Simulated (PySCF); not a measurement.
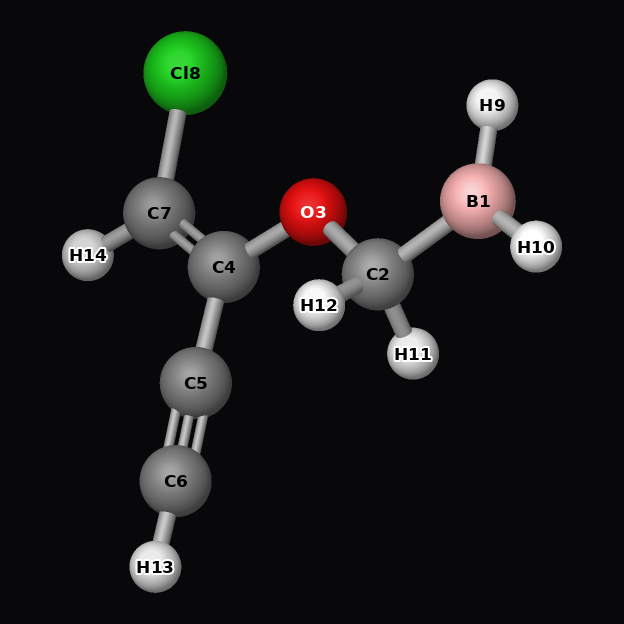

The geometry was computed by an optimisation with GFN2-xTB. No frequency run is at hand to confirm it as a minimum. Properties computed with B3LYP/pcJ-1 indirect spin-spin coupling, non-relativistic, gas phase (PySCF 2.14.0). Isotopes: 11B, 13C, 1H, 17O.

Give the spin–spin coupling constants of these pairs, with the number of bonds between them: B1/H9, B1/H11, B1/O3, B1/C4.

```tsv
pair	bonds apart	J (Hz)
B1, H9	1	139.6
B1, H11	2	−2.0
B1, O3	2	−10.0
B1, C4	3	6.9
```

The geometry is semi-empirical. Around B such bond lengths and angles can be off by a tenth of an ångström or more and by several degrees, and values that hang on the shape move with them.

The B3LYP/pcJ-1 indirect spin-spin coupling run behind this (14 atoms in its input) needed 75 s of wall time on one thread of Arm Neoverse V2, with a peak memory of 1.1 GiB. The host was shared, so the time is rough.
